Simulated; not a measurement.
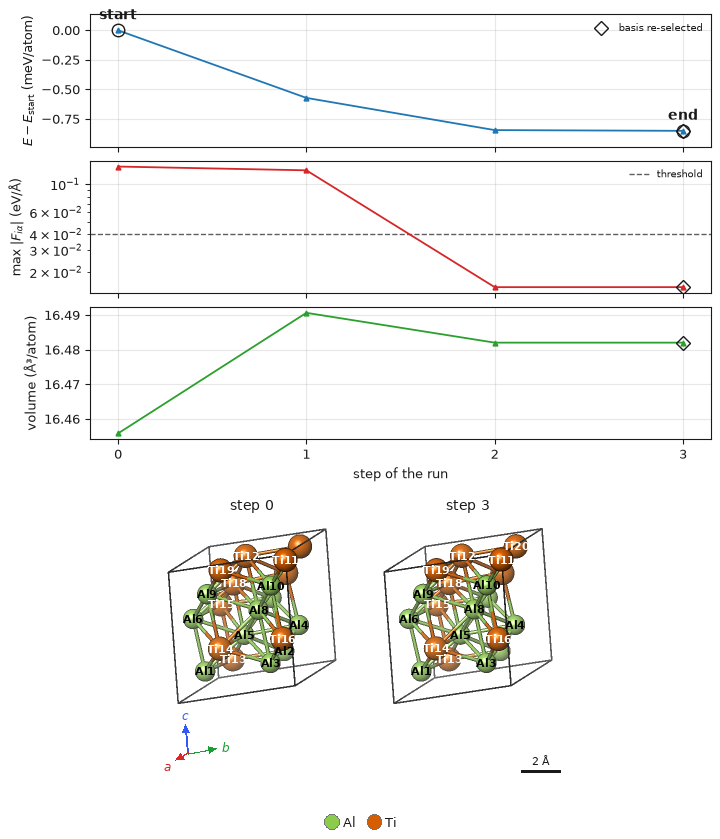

First and last geometry of a relaxation of a crystal of TiAl (a generated structure, set up in P1) (coarse preliminary run), with the history of the run. The picture is a ball-and-stick view of the cell of the calculation, seen slightly off an axis.

Case: elements placed on the bcc lattice at random, relaxed further on a centred mesh.

Theory: DFT PBE, scalar-relativistic, plane waves, PAW.

Input file:
```yaml
crystal:
  lattice:
    - [-4.3304570737, 5.0309573139, -1.6183221806]
    - [-4.2610109152, -1.5725641254, 4.9598930037]
    - [1.5088971871, 5.2162608678, 5.2146427162]
  atoms:
    - { symbol: Al, position: [0.6048672288, 0.1065340292, 0.1522522508] }
    - { symbol: Al, position: [0.1112109559, 0.6111902117, 0.144026703] }
    - { symbol: Al, position: [0.6880860431, 0.6944336257, 0.1541002876] }
    - { symbol: Al, position: [0.3010033344, 0.8191613007, 0.3511111091] }
    - { symbol: Al, position: [0.3891037406, 0.3830587932, 0.352924682] }
    - { symbol: Al, position: [0.5171937658, 0.0066971944, 0.548768] }
    - { symbol: Al, position: [0.0137359877, 0.5028095437, 0.5459977671] }
    - { symbol: Al, position: [0.592360011, 0.592059115, 0.5550292278] }
    - { symbol: Al, position: [0.7062790438, 0.2087174083, 0.7471827159] }
    - { symbol: Al, position: [0.7913284683, 0.7847415204, 0.7526986293] }
    - { symbol: Ti, position: [0.9751799311, 0.9882590869, 0.9556430793] }
    - { symbol: Ti, position: [0.4920030782, 0.4823236248, 0.9606413374] }
    - { symbol: Ti, position: [0.1813400731, 0.1968941804, 0.1507365665] }
    - { symbol: Ti, position: [0.8069696066, 0.318614505, 0.3363573723] }
    - { symbol: Ti, position: [0.078313952, 0.0914734359, 0.563831564] }
    - { symbol: Ti, position: [0.8987268111, 0.8854944956, 0.354357431] }
    - { symbol: Ti, position: [0.2107474827, 0.7123268284, 0.7450771642] }
    - { symbol: Ti, position: [0.300200858, 0.2926010415, 0.7389693055] }
    - { symbol: Ti, position: [0.919525965, 0.4142575318, 0.9429389274] }
    - { symbol: Ti, position: [0.3994854099, 0.9138837794, 0.9568883195] }
  symmetry: { detect: false }
basis:
  ecutwfc: 420
kpoints:
  mp_grid: { grid: [3, 3, 3] }
hamiltonian:
  xc: pbe
scf:
  occupations: { method: gaussian, width: 0.1 }
  lower_state_search: "off"
output:
  forces: true
  stress: true
  eigenvalues: true
relax:
  adjacent_minimum: "off"
  f_tol: 0.04
  max_steps: 25
  cell: { stress_tol: 0.3 }
```

Run as
```bash
dft run input.yaml --threads 4 --pin off --max-ram 9216MiB --backend cpu --events-out ev --progress --plain --runs-dir out
```

### What do the curves and the structures tell?

It converged. The largest move relative to the cell is that of Ti18, 0.041 Å roughly along [−1 −3 2]. By element the largest moves are Ti 0.041 Å, Al 0.024 Å. The volume changes by +0.2 %, with a 6.832 → 6.830 Å (0.0 %), b 6.725 → 6.730 Å (+0.1 %), c 7.529 → 7.536 Å (+0.1 %), γ 86.9° → 87.1°. Among the contacts that change: Al6–Ti15 3.004 → 3.047 Å, Ti17–Ti18 2.864 → 2.906 Å, Ti14–Ti15 2.937 → 2.904 Å, Al8–Ti16 2.881 → 2.913 Å. The space group stays P1 (No. 1). The energy falls by 0.8 meV per atom in 2 accepted moves (3 points after the start). Largest force component: 0.14 eV/Å at the start, 0.015 eV/Å at the end. Pressure: 0.15 GPa at the start and 0.00 GPa at the end. At 1 point the geometry stayed and the basis and grid were re-selected for the new cell (energy shift of less than 0.05 meV per atom at most each time). The run took 53 s on 4 threads of AMD EPYC 7R43 64-Core Processor (Zen 3) (shared host), peak memory 1.1 GiB.
